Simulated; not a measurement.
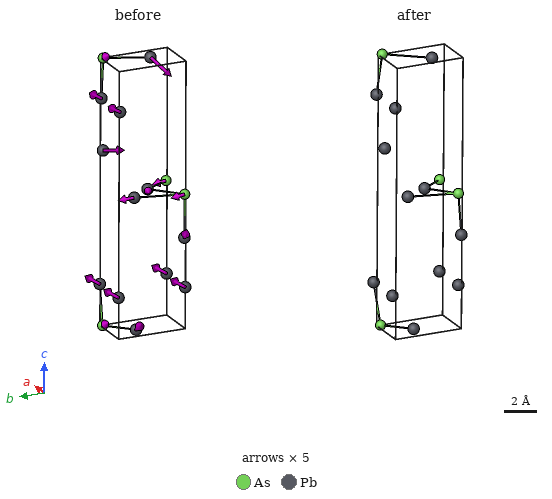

The structure of solid AsPb$_{4}$ (a generated structure, set up in P1) (coarse preliminary run) before (left) and after (right) a relaxation, at one scale. The purple arrows give the displacements (the part carried along by the change of the cell is left out), magnified 5 times.

The picture is a ball-and-stick view of the cell of the calculation, seen from a free direction.

These are results of DFT PBE, scalar-relativistic, plane waves, PAW, not measurements.

The input:
```yaml
crystal:
  lattice:
    - [5.4788510325, 0.0665201665, -0.0306636934]
    - [-2.6818173622, 4.8413079333, -0.0282392285]
    - [-0.0946528651, -0.1553019633, 17.0918393308]
  atoms:
    - { symbol: As, position: [0.0003732751, 1.0142924665, 0.5028606693] }
    - { symbol: As, position: [-0.0379489693, -0.0284444682, 0.00070041] }
    - { symbol: Pb, position: [0.3347452697, 0.6444088481, 0.0046727165] }
    - { symbol: Pb, position: [0.3337098556, 0.6785704958, 0.4992942924] }
    - { symbol: Pb, position: [0.704640547, 0.37463449, 0.5003614883] }
    - { symbol: Pb, position: [0.6599507146, 0.3483632905, -0.0053298508] }
    - { symbol: Pb, position: [0.00713221, 0.0015706442, 0.1547697749] }
    - { symbol: Pb, position: [-0.019223423, -0.0333822968, 0.6541684305] }
    - { symbol: Pb, position: [0.0114780344, 1.0141835954, 0.3400677259] }
    - { symbol: Pb, position: [0.0051424861, -0.0141970655, 0.848434343] }
basis:
  ecutwfc: 420
kpoints:
  mp_grid: { grid: [6, 6, 2] }
hamiltonian:
  xc: pbe
scf:
  occupations: { method: gaussian, width: 0.2 }
  lower_state_search: "off"
output:
  forces: true
  stress: true
  eigenvalues: true
relax:
  adjacent_minimum: "off"
  f_tol: 0.025
  max_steps: 60
  cell: { stress_tol: 0.25 }
```

Run as
```bash
dft run input.yaml --threads 1 --pin off --max-ram 2560MiB --backend cpu --events-out ev --progress --plain --runs-dir out
```

**Summarise the run.**

The run was cut off at its time limit before the relaxation converged, so the last structure is only a point on the way. The largest move relative to the cell is that of Pb6, 0.37 Å roughly along [−3 −3 −1]. By element the largest moves are Pb 0.37 Å, As 0.19 Å. The volume changes by +1.8 %, with a 5.479 → 5.561 Å (+1.5 %), b 5.535 → 5.516 Å (−0.3 %), c 17.093 → 17.318 Å (+1.3 %), α 90.6° → 90.8°, β 90.6° → 90.9°, γ 118.3° → 119.0°. Among the contacts that change: Pb3–Pb6 2.942 → 3.333 Å, Pb4–Pb5 3.036 → 3.282 Å, As2–Pb6 3.037 → 3.231 Å, As1–Pb5 3.403 → 3.232 Å. Among the angles between lasting bonds that change: Pb7–As2–Pb10 170.7° → 152.4°, Pb6–As2–Pb7 93.1° → 104.1°, Pb3–As2–Pb10 96.9° → 107.1°. The space group stays P1 (No. 1). After 2 geometry steps the energy has fallen by 0.881 eV per cell of the calculation. The largest force component goes from 0.98 to 0.45 eV/Å. The pressure goes from 0.87 to −0.39 GPa.

Timing: the PBE cell relaxation behind this (10 atoms in its input) was stopped at its time limit after 9.6 min of wall time on one thread of Arm Neoverse V2, with a peak memory of 1.3 GiB. The host was shared with other jobs. The program was a development build.
